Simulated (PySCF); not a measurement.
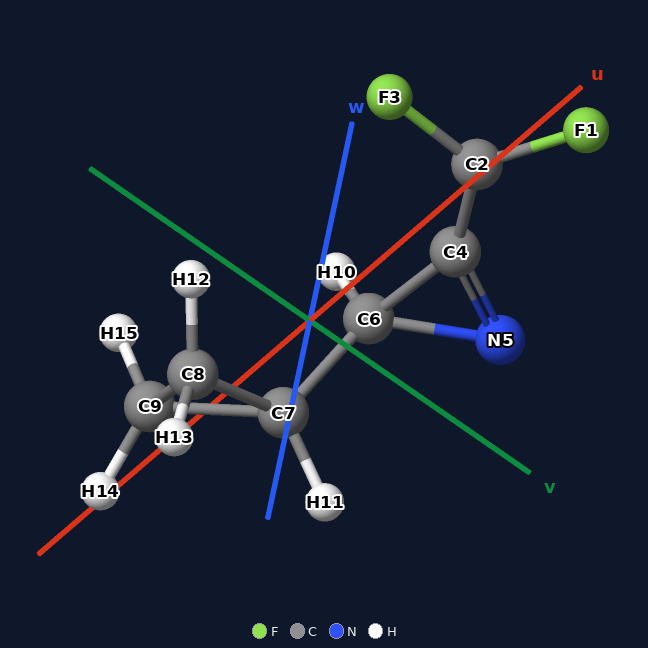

The lines u, v and w are the principal axes of the g tensor. State: neutral, doublet. The computed structure is the end point of a GFN2-xTB optimisation. No frequency run is at hand to confirm it as a minimum. Level of theory: UKS B3LYP, pcH-1 on C F H N, non-relativistic, mean-field spin-orbit, GIAO (PySCF 2.14.0).

### Along which axis does g lie farthest from the free-electron value?

Along u (nearly parallel to the C4–C6 bond): the shift is 4546 ppm.

Give the principal values and shifts.

| axis | g | shift (ppm) |
| --- | --- | --- |
| u | 2.00686 | 4546 |
| v | 2.00450 | 2181 |
| w | 2.00198 | −343 |

Cost: the PySCF run behind this (15 atoms in its input) took 2.7 min of wall time on one thread of AMD EPYC, with a peak memory of 0.97 GiB. The host was shared with other jobs, which can slow a run.
